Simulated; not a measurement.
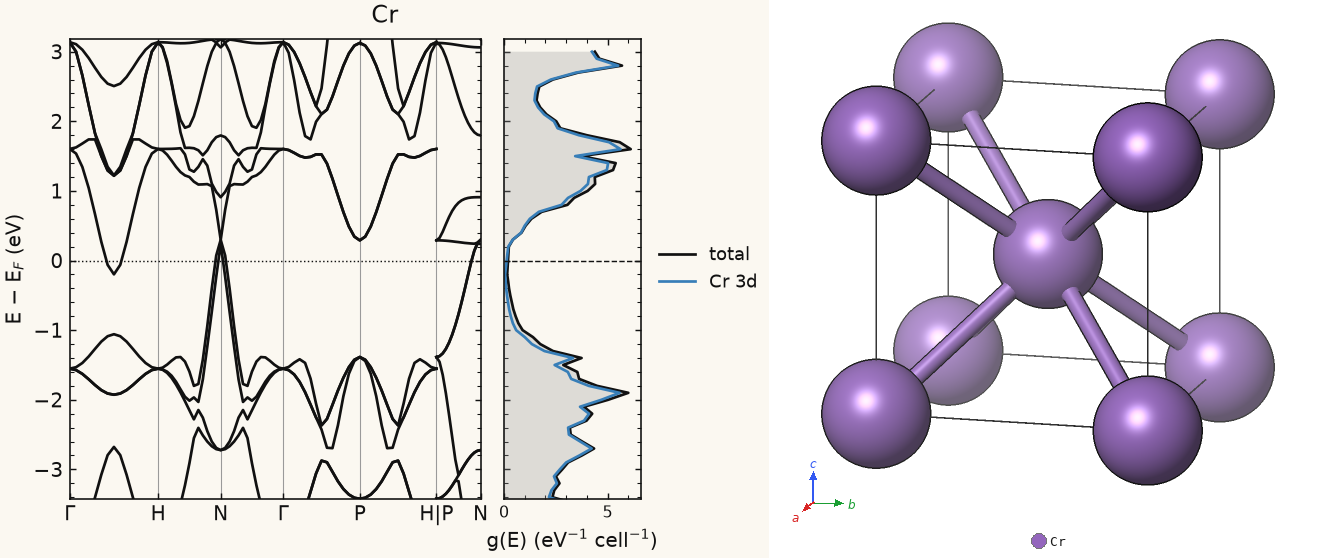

Band structure and density of states, beside the structure. Energies are counted from the Fermi level. The partial curves are projected on Löwdin-orthogonalised atomic shells.

System: Cr, space group Im-3m (No. 229), 2 atoms in the cell, bcc type.

```cif
data_structure
_symmetry_space_group_name_H-M 'Im-3m'
_symmetry_Int_Tables_number 229
_cell_length_a 2.9601
_cell_length_b 2.9601
_cell_length_c 2.9601
_cell_angle_alpha 90.000
_cell_angle_beta 90.000
_cell_angle_gamma 90.000
_cell_volume 25.94
loop_
_atom_site_label
_atom_site_type_symbol
_atom_site_symmetry_multiplicity
_atom_site_Wyckoff_symbol
_atom_site_fract_x
_atom_site_fract_y
_atom_site_fract_z
_atom_site_occupancy
Cr1 Cr 2 a 0.00000 0.00000 0.00000 1
```

Computed with an electronic-structure code: DFT r2SCAN, scalar-relativistic, plane waves, PAW, spin-polarised, 20×20×10 k mesh, 600 eV cutoff.

Is there a gap at the Fermi level?

Answer. A metal: 3 bands cross the Fermi level along this path.

The run is spin-polarised and the atoms carry moments, yet one set of bands shows. Why?

Answer. The order is antiferromagnetic: the moments cancel, and along this path the two spins have the same bands.

Time and hardware: a run of the calculation behind this (2 atoms in its input, 2 SCF iterations) needed 18 s (wall time) on 2 threads (processor not recorded). The program was a development build.
